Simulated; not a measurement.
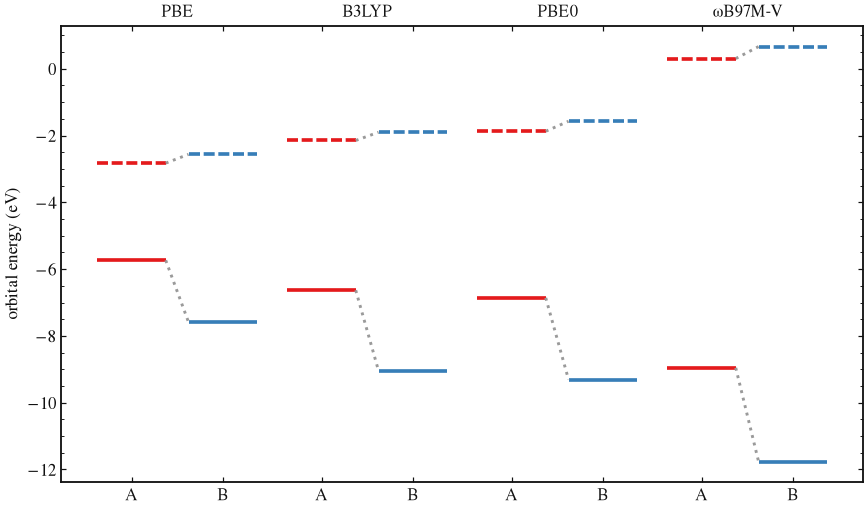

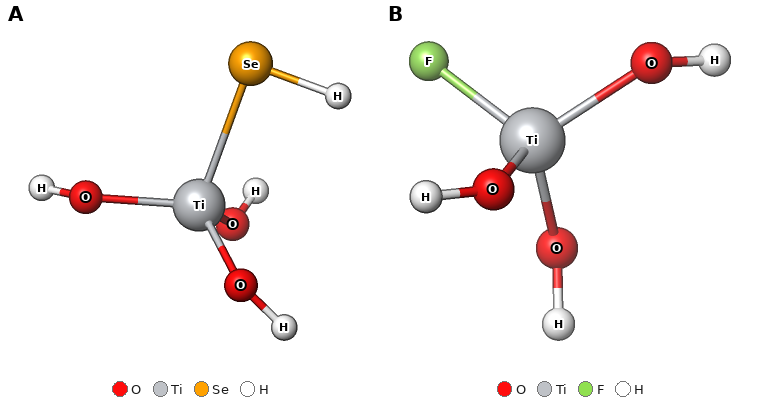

One change: A, TiH₄SeO₃ (SMILES [OH][Ti]([OH])([OH])[SeH]), becomes B, TiH₃O₃F (SMILES [OH][Ti]([OH])([OH])[F]). SeH on Ti is replaced by F. HOMO (solid) and LUMO (dashed) computed in def2-TZVPP at PBE0-D4/def2-TZVP geometries, both minima by their frequencies, gas phase. Empty levels above zero depend strongly on the basis.

What does the change do to HOMO and LUMO?

Answer. PBE: the HOMO falls by 1.85 eV, the LUMO rises by 0.26 eV, and the separation goes from 2.91 to 5.02 eV. B3LYP: the HOMO falls by 2.41 eV, the LUMO rises by 0.25 eV, and the separation goes from 4.48 to 7.14 eV. PBE0: the HOMO falls by 2.45 eV, the LUMO rises by 0.30 eV, and the separation goes from 4.99 to 7.74 eV. ωB97M-V: the HOMO falls by 2.81 eV, the LUMO rises by 0.36 eV, and the separation goes from 9.26 to 12.42 eV.

Do the functionals agree on the effect?

Answer. They agree on the direction for both levels; the HOMO shift lies between −2.81 and −1.85 eV and the LUMO shift between 0.25 and 0.36 eV, while the separations themselves differ by up to 7.4 eV between functionals.
